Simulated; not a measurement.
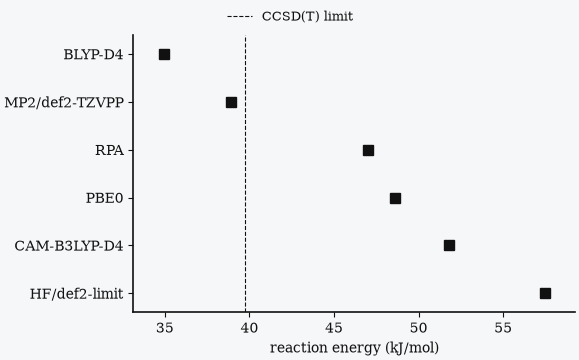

Electronic reaction energy of C₂H₃BrFI (FCC(Br)I) + HI (I) → CHBrI₂ (BrC(I)I) + CH₃F (CF) (SMILES in brackets) at several levels (functionals in def2-TZVPP unless a basis is named), isolated molecules at PBE0-D4 triple-zeta geometries, minima by their frequencies, no zero-point or thermal terms. The line is frozen-core CCSD(T) at the basis limit (MP2 extrapolated from triple and quadruple zeta, plus CCSD(T) less MP2 in a smaller set). RPA holds a correlation term that converges slowly with the basis, so part of the distance to the limit is basis error. No dispersion term is added to PBE0. The distance of MP2/def2-TZVPP to the limit includes basis error. Core potentials past Kr. The limit lies 9.8 kJ/mol from CCSD(T)/def2-TZVPP, so the line itself is uncertain by a part of that.

> Which level comes closest to the line (CCSD(T) limit), and which misses most?

Closest MP2/def2-TZVPP (38.9 kJ/mol), against 39.7 kJ/mol; farthest HF/def2-limit (57.5 kJ/mol).

> Give the values.

| level | kJ/mol | less CCSD(T) limit |
| --- | --- | --- |
| BLYP-D4 | 34.9 | −4.8 |
| MP2/def2-TZVPP | 38.9 | −0.8 |
| RPA | 47.0 | 7.3 |
| PBE0 | 48.6 | 8.9 |
| CAM-B3LYP-D4 | 51.8 | 12.1 |
| HF/def2-limit | 57.5 | 17.7 |
| CCSD(T) limit | 39.7 | 0.0 |

Known limits of this run: no scalar relativity up to krypton; outer-core shells are correlated without core-valence functions, which makes the correlated values less sure; spin-orbit coupling is left out, and with I it can shift these values; one conformer of each flexible molecule.
